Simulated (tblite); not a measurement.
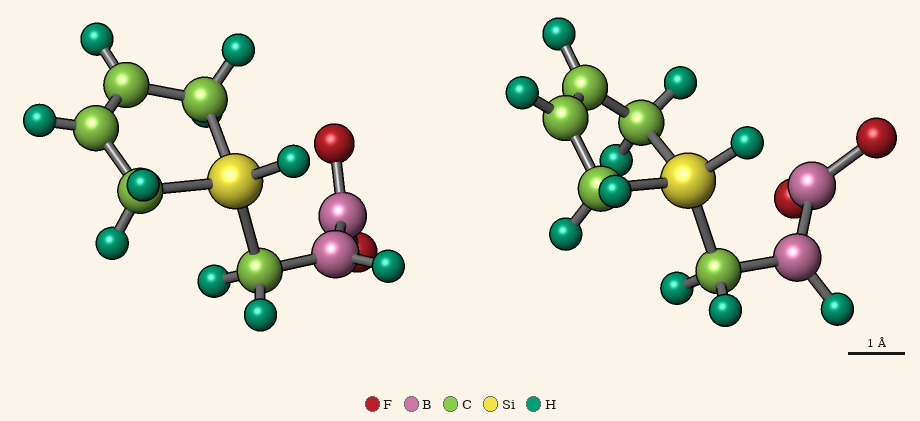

Two geometries of C₅H₁₀B₂F₂Si, drawn at one scale. One is the start of a relaxation, the other its converged end. A ball-and-stick model, seen from a free direction.

Computed with GFN2-xTB geometry optimisation, gas phase in tblite 0.8.0. 

Which one is relaxed?

The left one is the relaxed one. After 183 geometry steps the energy has fallen by 162.9 kJ/mol. The largest move after the best rigid fit is that of an F atom, 1.84 Å. By element the largest moves are F 1.84 Å, H 1.27 Å, B 0.81 Å, C 0.72 Å, Si 0.23 Å. Near-neighbour distances that change, for instance: B–F 1.474 → 1.333 Å, B–F 1.457 → 1.329 Å, C–Si 1.850 → 1.929 Å, B–C 1.593 → 1.542 Å. Among the angles between lasting bonds that change: F–B–B 115.3° → 125.5°, H–C–H 115.5° → 106.3°, B–C–H 108.5° → 114.7°. Groups turn about B–C by about 55°, C–Si by about 25°, C–Si by about 25°.

The GFN2-xTB geometry optimisation behind this (20 atoms in its input) took 1.8 s of wall time on one thread of Arm Neoverse V1, with a peak memory of 0.18 GiB. The host was shared with other jobs.
